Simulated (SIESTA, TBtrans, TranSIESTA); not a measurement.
# Green-function transport: 2 layers of Rh in Fe(100), on the host's in-plane sites, part 3 of 4

Aim: the magnetoresistance of 2 layers of Rh in Fe(100), on the host's in-plane sites. The current runs along the third cell vector; the first and last atoms are layers of the leads.

SIESTA 5.4.2, TranSIESTA 5.4.2 and TBtrans 5.4.2; PBE, numerical atomic orbitals (SZP), PseudoDojo norm-conserving files converted to PSML; Green functions with half-infinite leads (the session's first sound run).

So far. Step 2 (The electrode): SIESTA lists orbital radii in bohr. The longest on the lead's atoms, 6.58 bohr, is 3.48 Å, so two such orbitals overlap up to 6.96 Å; the nearest atoms of layers two apart are 10.11 Å apart. The projectors of the pseudopotentials let the Hamiltonian reach a little farther than the overlap. Step 3 (Self-consistent junction, 0 V, case parallel): The open region is not held to a fixed charge; it ends 1.6e-4 electron under neutrality, which is small.

### 4. Transmission at zero bias, case parallel

This step: PBE, numerical atomic orbitals (SZP), PseudoDojo norm-conserving files converted to PSML; open system by non-equilibrium Green functions (TBtrans 5.4.2).

T(E) comes from the Green function of the saved Hamiltonian with both leads attached, energy by energy.

TBT.fdf reads:

```
TS.Voltage 0 eV
%block TBT.k
  18 0 0 0.0
  0 18 0 0.0
  0 0 1 0.0
%endblock TBT.k
%block TBT.Contour.line
  from -1.02 eV to 1.02 eV
  delta 0.04 eV
  method mid-rule
%endblock TBT.Contour.line
TBT.T.Bulk true
TBT.DOS.Gf true
TBT.T.Eig 0
TBT.Elecs.Eta 0.0001 eV
%include DEV.fdf
```

Launch:

```console
OMP_NUM_THREADS=1 mpirun -n 4 tbtrans TBT.fdf > parallel.tbt0.out
```

The program printed:

```text
[set-up: chosen lines alone; mixer, timer, moment and ruler lines and repeats of a warning are left out throughout]
                           *  WELCOME TO TBtrans  *
reinit: Reading from file TBT.fdf
reinit: System Label: DEV
tbt: Number of transport k-points = 164
tbt: Electronic temperature (reference)             =  300.0000 K
tbt: No applied bias
tbt:           >> Electrodes <<
tbt: >> Left
tbt:   Chemical shift                               =    0.000000 eV
tbt:   Electronic temperature                       =  300.000000 K
tbt:   Electrode self-energy imaginary Eta          =  0.1000E-03 eV
tbt: >> Right
tbt:   Chemical shift                               =    0.000000 eV
tbt:   Electronic temperature                       =  300.000000 K
tbt:   Electrode self-energy imaginary Eta          =  0.1000E-03 eV
ts:              >> TBtrans contour <<
 Left principal cell is perfect!
 Right principal cell is perfect!
Region (6): [A]-device
  [ 7 -- 12 ]
  [ 1 -- 6 ]
  [ 7 -- 10 ]
  [ 13 -- 18 ]
  [ 9 -- 12 ]
Region (3): [TRI] device region
tbt: [memory] sum of electrode and sparse: 5.890 MB
tbt: Estimated file size of DEV.TBT_UP.nc: 7.572 MB
[...]
Currents (ensure entire Fermi function window):
Left -> Right, V [V] / I [A]:  0.00000     V /  0.00000     A
Left -> Right, V [V] / P [W]:  0.00000     V /  0.00000     W
[...]
tbt: Estimated file size of DEV.TBT_DN.nc: 7.572 MB
[...]
Currents (ensure entire Fermi function window):
Left -> Right, V [V] / I [A]:  0.00000     V /  0.00000     A
Left -> Right, V [V] / P [W]:  0.00000     V /  0.00000     W
```

Run time: 3.3 min. Hardware: 4 MPI ranks of Arm Neoverse V1, shared host; peak memory 0.3 GiB.

This step gave:

```
transmission of spin up   : 1.209
transmission of spin down : 0.2219
open channels, spin up    : 2.047
open channels, spin down  : 0.6721
conductance               : 0.7225 G₀
conductance per area      : 6.99e14 S/m²
```

Each spin. Table of transmission by energy, zero at the Fermi level:

| energy (eV) | up | down |
| --- | --- | --- |
| -1.000 | 0.886 | 0.779 |
| -0.880 | 1.15 | 0.810 |
| -0.760 | 1.25 | 0.761 |
| -0.720 | 1.25 | 0.739 |
| -0.640 | 1.23 | 0.688 |
| -0.520 | 1.35 | 0.584 |
| -0.480 | 1.38 | 0.538 |
| -0.400 | 1.33 | 0.292 |
| -0.280 | 1.27 | 0.237 |
| -0.160 | 1.20 | 0.238 |
| -0.040 | 1.22 | 0.232 |
| 0.000 | 1.21 | 0.222 |
| 0.040 | 1.23 | 0.216 |
| 0.120 | 1.24 | 0.210 |
| 0.160 | 1.22 | 0.244 |
| 0.280 | 0.963 | 0.315 |
| 0.400 | 0.812 | 0.319 |
| 0.520 | 0.819 | 0.277 |
| 0.640 | 0.824 | 0.298 |
| 0.760 | 0.861 | 0.356 |
| 0.880 | 0.882 | 0.389 |
| 1.000 | 0.889 | 0.537 |

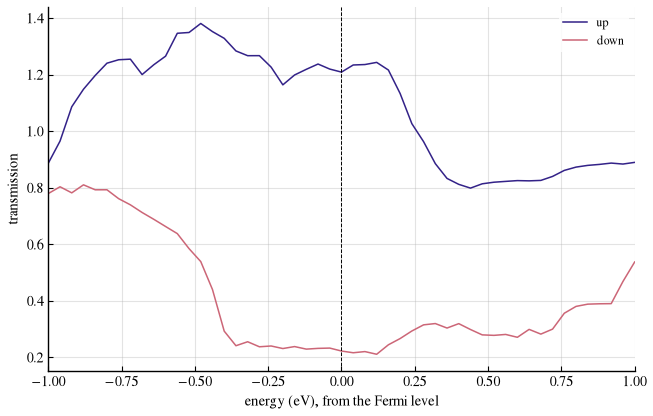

Transmission against energy.

At the mean Fermi level; k in fractions of b1, b2. Transmission by k, spin up, the first 40 of 164 rows:

| k1 | k2 | weight | t |
| --- | --- | --- | --- |
| -0.4444 | 0 | 0.006173 | 2.097 |
| -0.3889 | 0 | 0.006173 | 1.863 |
| -0.3333 | 0 | 0.006173 | 2.052 |
| -0.2778 | 0 | 0.006173 | 2.051 |
| -0.2222 | 0 | 0.006173 | 1.98 |
| -0.1667 | 0 | 0.006173 | 1.195 |
| -0.1111 | 0 | 0.006173 | 1.714 |
| -0.05556 | 0 | 0.006173 | 2.59 |
| 0 | 0 | 0.003086 | 2.892 |
| 0.5 | 0 | 0.003086 | 2.193 |
| -0.4444 | 0.05556 | 0.006173 | 0.9914 |
| -0.3889 | 0.05556 | 0.006173 | 1.425 |
| -0.3333 | 0.05556 | 0.006173 | 1.94 |
| -0.2778 | 0.05556 | 0.006173 | 1.981 |
| -0.2222 | 0.05556 | 0.006173 | 1.837 |
| -0.1667 | 0.05556 | 0.006173 | 1.707 |
| -0.1111 | 0.05556 | 0.006173 | 1.722 |
| -0.05556 | 0.05556 | 0.006173 | 2.304 |
| 0 | 0.05556 | 0.006173 | 2.59 |
| 0.05556 | 0.05556 | 0.006173 | 2.304 |
| 0.1111 | 0.05556 | 0.006173 | 1.722 |
| 0.1667 | 0.05556 | 0.006173 | 1.707 |
| 0.2222 | 0.05556 | 0.006173 | 1.837 |
| 0.2778 | 0.05556 | 0.006173 | 1.981 |
| 0.3333 | 0.05556 | 0.006173 | 1.94 |
| 0.3889 | 0.05556 | 0.006173 | 1.425 |
| 0.4444 | 0.05556 | 0.006173 | 0.9914 |
| 0.5 | 0.05556 | 0.006173 | 1.26e-7 |
| -0.4444 | 0.1111 | 0.006173 | 0.544 |
| -0.3889 | 0.1111 | 0.006173 | 0.6715 |
| -0.3333 | 0.1111 | 0.006173 | 0.7566 |
| -0.2778 | 0.1111 | 0.006173 | 1.11 |
| -0.2222 | 0.1111 | 0.006173 | 1 |
| -0.1667 | 0.1111 | 0.006173 | 1.203 |
| -0.1111 | 0.1111 | 0.006173 | 1.96 |
| -0.05556 | 0.1111 | 0.006173 | 1.722 |
| 0 | 0.1111 | 0.006173 | 1.714 |
| 0.05556 | 0.1111 | 0.006173 | 1.722 |
| 0.1111 | 0.1111 | 0.006173 | 1.96 |
| 0.1667 | 0.1111 | 0.006173 | 1.203 |

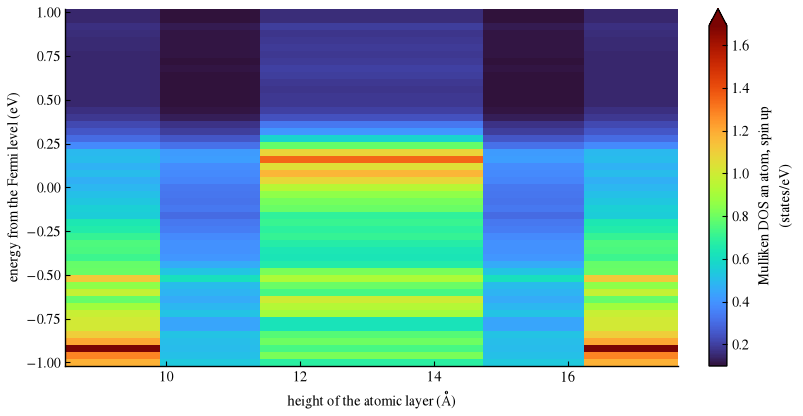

Mulliken DOS an atom, spin up over height of the atomic layer and energy from the Fermi level.

At the mean Fermi level; k in fractions of b1, b2. Transmission by k, spin down, the first 40 of 164 rows:

| k1 | k2 | weight | t |
| --- | --- | --- | --- |
| -0.4444 | 0 | 0.006173 | 0.1615 |
| -0.3889 | 0 | 0.006173 | 0.0228 |
| -0.3333 | 0 | 0.006173 | 0.981 |
| -0.2778 | 0 | 0.006173 | 0.933 |
| -0.2222 | 0 | 0.006173 | 1.057 |
| -0.1667 | 0 | 0.006173 | 0.9057 |
| -0.1111 | 0 | 0.006173 | 0.8245 |
| -0.05556 | 0 | 0.006173 | 0.7733 |
| 0 | 0 | 0.003086 | 1.351 |
| 0.5 | 0 | 0.003086 | 0.2341 |
| -0.4444 | 0.05556 | 0.006173 | 0.01274 |
| -0.3889 | 0.05556 | 0.006173 | 0.02561 |
| -0.3333 | 0.05556 | 0.006173 | 0.4605 |
| -0.2778 | 0.05556 | 0.006173 | 0.8291 |
| -0.2222 | 0.05556 | 0.006173 | 0.7252 |
| -0.1667 | 0.05556 | 0.006173 | 0.7875 |
| -0.1111 | 0.05556 | 0.006173 | 0.8063 |
| -0.05556 | 0.05556 | 0.006173 | 0.7419 |
| 0 | 0.05556 | 0.006173 | 0.7733 |
| 0.05556 | 0.05556 | 0.006173 | 0.7419 |
| 0.1111 | 0.05556 | 0.006173 | 0.8063 |
| 0.1667 | 0.05556 | 0.006173 | 0.7875 |
| 0.2222 | 0.05556 | 0.006173 | 0.7252 |
| 0.2778 | 0.05556 | 0.006173 | 0.8291 |
| 0.3333 | 0.05556 | 0.006173 | 0.4605 |
| 0.3889 | 0.05556 | 0.006173 | 0.02561 |
| 0.4444 | 0.05556 | 0.006173 | 0.01274 |
| 0.5 | 0.05556 | 0.006173 | 4.14e-6 |
| -0.4444 | 0.1111 | 0.006173 | 1.33e-8 |
| -0.3889 | 0.1111 | 0.006173 | 7.00e-4 |
| -0.3333 | 0.1111 | 0.006173 | 0.0809 |
| -0.2778 | 0.1111 | 0.006173 | 0.2763 |
| -0.2222 | 0.1111 | 0.006173 | 0.4569 |
| -0.1667 | 0.1111 | 0.006173 | 0.4026 |
| -0.1111 | 0.1111 | 0.006173 | 0.6978 |
| -0.05556 | 0.1111 | 0.006173 | 0.8063 |
| 0 | 0.1111 | 0.006173 | 0.8245 |
| 0.05556 | 0.1111 | 0.006173 | 0.8063 |
| 0.1111 | 0.1111 | 0.006173 | 0.6978 |
| 0.1667 | 0.1111 | 0.006173 | 0.4026 |

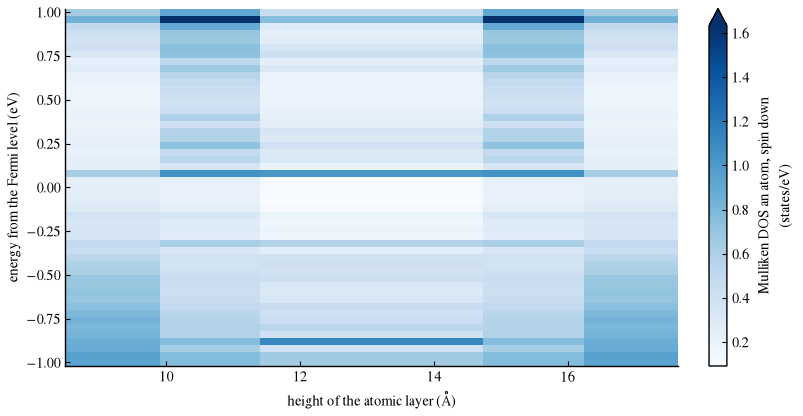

Mulliken DOS an atom, spin down over height of the atomic layer and energy from the Fermi level.

Each spin. Open channels of the lead against energy, zero at the Fermi level:

| energy (eV) | up | down |
| --- | --- | --- |
| -1.000 | 2.45 | 2.54 |
| -0.800 | 2.58 | 2.39 |
| -0.600 | 2.37 | 1.91 |
| -0.400 | 2.15 | 1.15 |
| -0.200 | 2.15 | 0.783 |
| 0.000 | 2.05 | 0.672 |
| 0.200 | 1.75 | 0.691 |
| 0.400 | 1.20 | 0.814 |
| 0.600 | 1.11 | 1.02 |
| 0.800 | 1.14 | 1.43 |
| 1.000 | 1.19 | 2.01 |

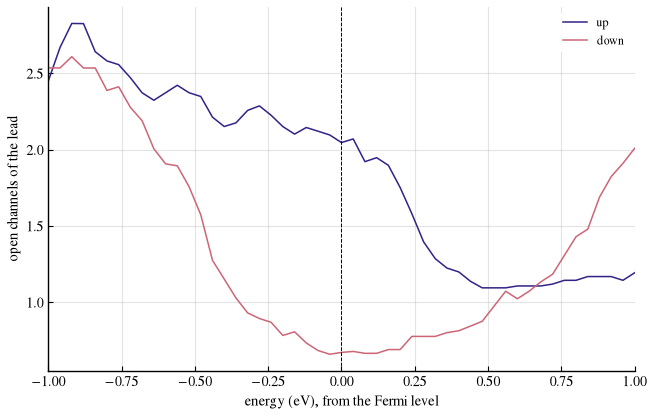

Open channels of the lead, plotted against energy.

Each spin; device region. The density of states by energy, zero at the Fermi level; read off at these points; values in states/eV:

| energy (eV) | up | down |
| --- | --- | --- |
| -1.000 | 4.80 | 4.72 |
| -0.920 | 6.61 | 3.84 |
| -0.840 | 4.77 | 3.61 |
| -0.720 | 4.79 | 3.47 |
| -0.680 | 4.63 | 3.38 |
| -0.520 | 5.29 | 3.18 |
| -0.400 | 3.50 | 2.61 |
| -0.240 | 3.39 | 1.68 |
| -0.080 | 3.32 | 1.15 |
| 0.000 | 3.52 | 1.11 |
| 0.080 | 4.09 | 5.43 |
| 0.160 | 4.53 | 2.18 |
| 0.240 | 2.93 | 2.75 |
| 0.400 | 1.10 | 2.05 |
| 0.520 | 0.847 | 1.55 |
| 0.680 | 0.902 | 2.55 |
| 0.840 | 0.882 | 2.66 |
| 1.000 | 0.800 | 4.04 |

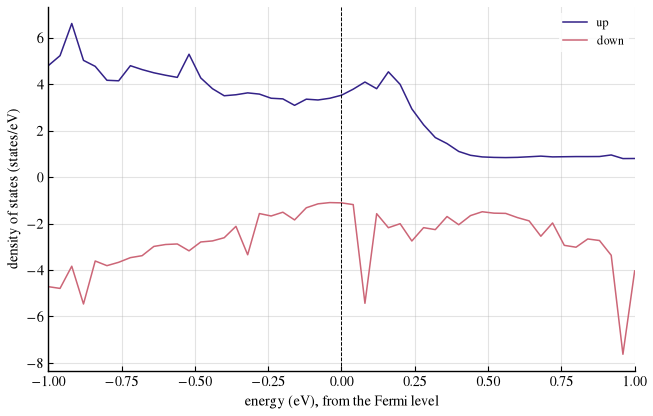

Density of states, plotted against energy. Down spins are drawn negative.

The conductance is 0.723 G0. By hand: With G0 = 2e²/h = 77.48 µS, G = 0.723 × 77.48 µS = 56.0 µS, a resistance of 17.9 kΩ a cell. Per area that is a resistance of 0.00143 Ω µm².

### 5. The second electrode, moments turned, case antiparallel

This step: PBE, numerical atomic orbitals (SZP), PseudoDojo norm-conserving files converted to PSML; periodic bulk run (SIESTA 5.4.2).

System of this step: principal layer of the right lead, moments turned. The cell holds 6 atoms: 6 Fe. Its edges and angles: a = 2.830 Å, b = 2.830 Å, c = 8.490 Å, α = 90.0°, β = 90.0°, γ = 90.0°. The structure's axis is c.

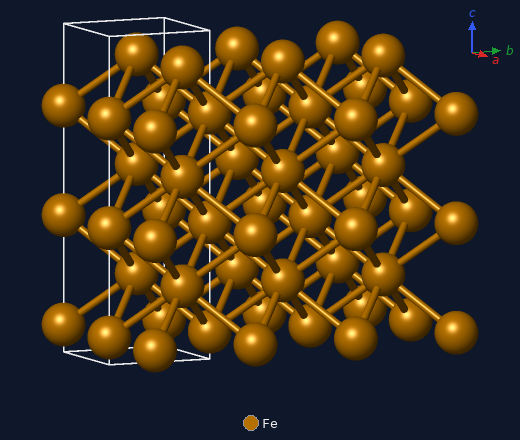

The cell of this step (iron orange). 2×3×1 cells are drawn. Some periodic images of atoms are drawn too.

With opposed moments the two leads differ, so the upper one needs an electrode run of its own, started with the moments turned.

ELECR.fdf reads:

```
SystemLabel ELECR
NumberOfAtoms 6
NumberOfSpecies 2
%block ChemicalSpeciesLabel
  1 26 Fe
  2 45 Rh
%endblock ChemicalSpeciesLabel
LatticeConstant 1.0 Ang
%block LatticeVectors
  2.830000 0.000000 0.000000
  0.000000 2.830000 0.000000
  0.000000 0.000000 8.490000
%endblock LatticeVectors
AtomicCoordinatesFormat Ang
%block AtomicCoordinatesAndAtomicSpecies
  0.000000 0.000000 0.707500 1
  1.415000 1.415000 2.122500 1
  0.000000 0.000000 3.537500 1
  1.415000 1.415000 4.952500 1
  0.000000 0.000000 6.367500 1
  1.415000 1.415000 7.782500 1
%endblock AtomicCoordinatesAndAtomicSpecies
%block DM.InitSpin
  1 -2.50
  2 -2.50
  3 -2.50
  4 -2.50
  5 -2.50
  6 -2.50
%endblock DM.InitSpin
XC.Functional GGA
XC.Authors PBE
PAO.BasisSize SZP
PAO.EnergyShift 0.01 Ry
PAO.SplitNorm 0.15
Mesh.Cutoff 300 Ry
ElectronicTemperature 300 K
Spin polarized
MaxSCFIterations 200
SCF.MustConverge true
SCF.DM.Tolerance 0.0001
SCF.H.Tolerance 0.001 eV
SCF.Mixer.Method Pulay
SCF.Mixer.Weight 0.05
SCF.Mixer.History 10
WriteMullikenPop 1
%block kgrid.MonkhorstPack
  10 0 0 0.0
  0 10 0 0.0
  0 0 12 0.0
%endblock kgrid.MonkhorstPack
Diag.ParallelOverK true
TS.HS.Save true
TS.DE.Save true
```

Launch:

```console
OMP_NUM_THREADS=1 mpirun -n 4 siesta ELECR.fdf > antiparallel.lead2.out
```

The program printed:

```text
[set-up: chosen lines alone; mixer, timer, moment and ruler lines and repeats of a warning are left out throughout]
                           *  WELCOME TO SIESTA  *
reinit: Reading from file ELECR.fdf
reinit: System Label: ELECR
Semicore shell(s) with  8 electrons included in the valence for Fe
Semicore shell(s) with  8 electrons included in the valence for Rh
# WARNING: This information might be incomplete!
siesta: System type = bulk
initatomlists: Number of atoms, orbitals, and projectors:      6    78   108
redata: Spin configuration                          = collinear
redata: Mesh Cutoff                                 =   300.0000 Ry
redata: Max. number of SCF Iter                     =      200
Total number of electrons:    96.000000
siesta: k-grid: Number of k-points = 660
Attempting to read DM from file... Failed...
InitMesh: MESH = 30 x 30 x 90 = 81000
InitMesh: Mesh cutoff (required, used) =   300.000   310.579 Ry
[...]
iscf     Eharris(eV)        E_KS(eV)     FreeEng(eV)     dDmax    Ef(eV) dHmax(eV)
   scf:    1   -20419.090924   -20449.811251   -20449.823120  0.896636 -2.152376  6.772622
   scf:    2   -20451.669290   -20450.753535   -20450.765372  0.015011 -2.371449  6.086415
   scf:    3   -20456.165878   -20454.709332   -20454.722954  0.114936 -4.292566  0.349335
   scf:    4   -20454.660413   -20454.685937   -20454.699814  0.002673 -4.338541  0.462130
   scf:    5   -20454.861931   -20454.778196   -20454.790632  0.020664 -4.174720  0.087600
   scf:    6   -20454.766996   -20454.773615   -20454.786085  0.004013 -4.122147  0.178266
   scf:    7   -20454.784018   -20454.779689   -20454.792180  0.005648 -4.169346  0.019941
   scf:    8   -20454.779708   -20454.779745   -20454.792201  0.000664 -4.159598  0.032941
   scf:    9   -20454.780692   -20454.780166   -20454.792570  0.001902 -4.159642  0.013334
   scf:   10   -20454.780093   -20454.780135   -20454.792527  0.000218 -4.156030  0.023987
   scf:   11   -20454.780173   -20454.780168   -20454.792576  0.000295 -4.161417  0.007571
   scf:   12   -20454.780281   -20454.780212   -20454.792615  0.001040 -4.159159  0.005643
   scf:   13   -20454.780208   -20454.780211   -20454.792619  0.000081 -4.160729  0.000404
SCF Convergence by DM+H criterion
max |DM_out - DM_in|         :     0.0000807984
max |H_out - H_in|      (eV) :     0.0004036693
SCF cycle converged after 13 iterations
[...]
siesta: E_KS(eV) =           -20454.7802
[...]
Max    0.000000    constrained
[...]
siesta: Final energy (eV):
siesta:  Band Struct. =   -3445.798962
siesta:       Kinetic =    9469.962287
siesta:       Hartree =    5050.785949
siesta:         Edftu =       0.000000
siesta:       Eso     =       0.000000
siesta:    Ext. field =       0.000000
siesta:         Exch. =   -2753.308846
siesta:         Corr. =    -157.732178
siesta:     Bulk bias =       0.000000
siesta:   Exch.-corr. =   -2911.041024
siesta:  Ion-electron =  -20092.945473
siesta:       Ion-ion =  -11971.541950
siesta:       Ekinion =       0.000000
siesta: D3 dispersion =       0.000000
siesta:         Total =  -20454.780211
siesta:         Fermi =      -4.160729
[...]
WARNING: BASIS_ENTHALPY and BASIS_HARRIS_ENTHALPY files are deprecated. They will be removed in future releases.
[...]
Mulliken Atomic Populations:
Atom #   charge [q] valence [e]      Sz [e]  Species
     1     0.000000   16.000000   -2.143884  Fe
     2     0.000000   16.000000   -2.143884  Fe
     3     0.000000   16.000000   -2.143884  Fe
     4    -0.000000   16.000000   -2.143884  Fe
     5    -0.000000   16.000000   -2.143884  Fe
     6    -0.000000   16.000000   -2.143884  Fe
-------------------------------------------
 Total    -0.000000              -12.863305
[...]
Job completed
Job completed
```

Run time: 34 s. Hardware: 4 MPI ranks; peak memory 0.77 GiB.

This step gave:

- orbitals: 78

(Continued in part 4 of 4.)

[Logs are printed without paths, hosts, clocks, repeated set-up lines and the standing remarks that a program may print on its own settings, such as how far it seeks lower states.]

[Hosts, paths, dates, database ids (printed as entryN), source tags and the programs' standing remarks are cut or masked in the printed files.]

[The hand estimate by Mott's formula is printed only where it lies within 25 % of the full integral.]
